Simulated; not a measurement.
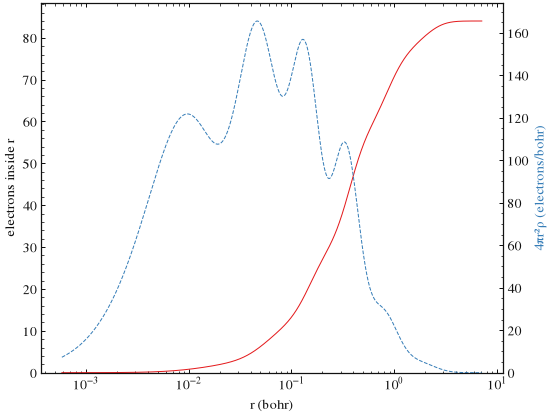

**Figure 1.** The number of electrons inside radius r (solid) and the radial density 4πr²ρ (dashed). The count levels off at 84 electrons. Half of them lie within 0.349 bohr, 90 % within 1.30 bohr and 99 % within 2.94 bohr. The radial density has minima at 0.0192, 0.0822 and 0.233 bohr, where the count stands at 1.9, 10.9 and 30.1; these part the shells that the density resolves.

## Run report: Rn²⁺, atomic calculation

- system: Rn²⁺ (Z = 86, 84 electrons) in the configuration [Xe] 4f14 5d10 6s1 6p5 (both spins equally filled).
- method: scalar-relativistic Kohn-Sham, PBE, spin-polarised, spherical densities, finite nucleus (the in-house radial solver)

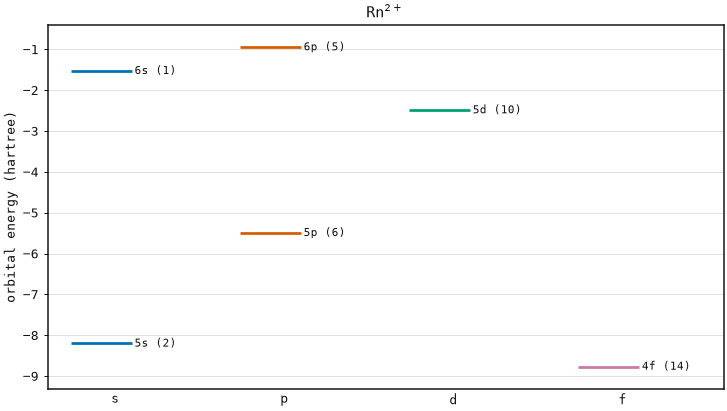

**Figure 2.** The outer levels are drawn (occupations in brackets). The highest occupied level is 6p at −0.945 hartree. The highest 3 occupied levels, from the top down, are 6p (−0.945 hartree), 6s (−1.53 hartree), 5d (−2.49 hartree).

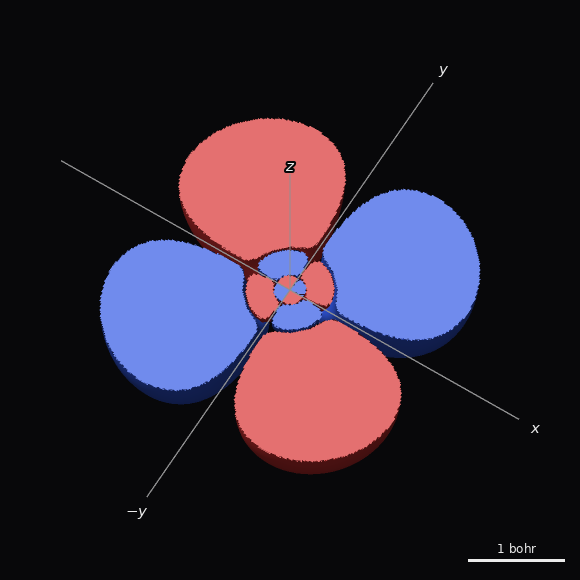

**Figure 3.** One occupied orbital is shown. The surface of constant |ψ| that holds about 95 % of the electron is drawn, blue where ψ is positive and red where it is negative, with the half in front of the xy plane cut away and the cut face painted. The radial function comes from the spherical calculation and is multiplied by a real spherical harmonic; the overall sign is chosen so that the largest lobe of P(r) is positive; at the scalar-relativistic level it is the large component. It is 5d(xy). It has the nodal planes xz and yz and 2 radial nodes, at r = 0.171 and 0.480 bohr. The outermost maximum of P² lies at 0.934 bohr, ⟨r⟩ = 1.07 bohr, 90 % of the charge lies within 1.58 bohr, and the eigenvalue is −67.7 eV, with 10 electrons in the shell.

Input and output of the run follow.

Input:
```
Z 86
configuration [Xe] 4f14 5d10 6p2.5 6p2.5 6s0.5 6s0.5
relativity scalar-relativistic
functional pbe,pbe
spin polarised
nucleus finite rms 5.6915 fm
c 137.035999084
```

Energies in input and log are in hartree, lengths in bohr (the nuclear radius in fm).

Log:
```
1s      1   1.0000       -3622.52293757
2s      1   1.0000        -660.37919055
2p      1   3.0000        -560.34601827
3s      1   1.0000        -162.57210789
3p      1   3.0000        -134.27009480
3d      1   5.0000        -107.08766473
4s      1   1.0000         -39.36592720
4p      1   3.0000         -30.09459080
4d      1   5.0000         -19.88852659
4f      1   7.0000          -8.76532347
5s      1   1.0000          -8.19939818
5p      1   3.0000          -5.49143870
5d      1   5.0000          -2.48697816
6p      1   2.5000          -0.94488740
6s      1   0.5000          -1.52501963
1s      2   1.0000       -3622.52293757
2s      2   1.0000        -660.37919055
2p      2   3.0000        -560.34601827
3s      2   1.0000        -162.57210789
3p      2   3.0000        -134.27009480
3d      2   5.0000        -107.08766473
4s      2   1.0000         -39.36592720
4p      2   3.0000         -30.09459080
4d      2   5.0000         -19.88852659
4f      2   7.0000          -8.76532347
5s      2   1.0000          -8.19939818
5p      2   3.0000          -5.49143870
5d      2   5.0000          -2.48697816
6p      2   2.5000          -0.94488740
6s      2   0.5000          -1.52501963
Etot -23545.627433266684
Ekin 26979.711339529924
Encl -58990.813145359265
Eh 8884.183269609272
Exc -418.7088970466127
err 6.300581358067226e-09
it 15
```

Orbitals:

| orbital | occupation | energy (eV) | ⟨r⟩ (bohr) | outer maximum (bohr) |
| --- | --- | --- | --- | --- |
| 1s up | 1 | −98573.9 | 0.01504 | 0.00913 |
| 1s down | 1 | −98573.9 | 0.01504 | 0.00913 |
| 2s up | 1 | −17969.8 | 0.06326 | 0.0534 |
| 2s down | 1 | −17969.8 | 0.06326 | 0.0534 |
| 2p up | 3 | −15247.8 | 0.05800 | 0.0449 |
| 2p down | 3 | −15247.8 | 0.05800 | 0.0449 |
| 3s up | 1 | −4423.8 | 0.1632 | 0.151 |
| 3s down | 1 | −4423.8 | 0.1632 | 0.151 |
| 3p up | 3 | −3653.7 | 0.1660 | 0.152 |
| 3p down | 3 | −3653.7 | 0.1660 | 0.152 |
| 3d up | 5 | −2914.0 | 0.1506 | 0.124 |
| 3d down | 5 | −2914.0 | 0.1506 | 0.124 |
| 4s up | 1 | −1071.2 | 0.3567 | 0.337 |
| 4s down | 1 | −1071.2 | 0.3567 | 0.337 |
| 4p up | 3 | −818.916 | 0.3816 | 0.358 |
| 4p down | 3 | −818.916 | 0.3816 | 0.358 |
| 4d up | 5 | −541.194 | 0.3987 | 0.362 |
| 4d down | 5 | −541.194 | 0.3987 | 0.362 |
| 4f up | 7 | −238.517 | 0.4071 | 0.321 |
| 4f down | 7 | −238.517 | 0.4071 | 0.321 |
| 5s up | 1 | −223.117 | 0.7688 | 0.720 |
| 5s down | 1 | −223.117 | 0.7688 | 0.720 |
| 5p up | 3 | −149.430 | 0.8697 | 0.801 |
| 5p down | 3 | −149.430 | 0.8697 | 0.801 |
| 5d up | 5 | −67.674 | 1.070 | 0.934 |
| 5d down | 5 | −67.674 | 1.070 | 0.934 |
| 6s up | 0.5 | −41.498 | 1.796 | 1.62 |
| 6s down | 0.5 | −41.498 | 1.796 | 1.62 |
| 6p up | 2.5 | −25.712 | 2.223 | 1.97 |
| 6p down | 2.5 | −25.712 | 2.223 | 1.97 |

Slater integrals of the outer shells (hartree):

```csv
integral,value
"F0(6p,6p)",0.4051
"F2(6p,6p)",0.2221
"F0(6p,6s)",0.4433
"G1(6p,6s)",0.2773
"F0(6p,5d)",0.4951
"F2(6p,5d)",0.1622
"G1(6p,5d)",0.0545
"G3(6p,5d)",0.0494
```

Results in brief:

- outcome: converged
- total energy: −23545.6274 hartree
- kinetic energy: 26979.7113 hartree
- electron–nucleus energy: −58990.8131 hartree
- Hartree energy: 8884.1833 hartree
- exchange–correlation energy: −418.708897 hartree
- radius at density 0.001 e/bohr³: 4.05 bohr
- SCF iterations: 15
- hardware: 1 CPU thread, shared host

Cost: the run behind this needed 0.29 s on one thread (processor not recorded).
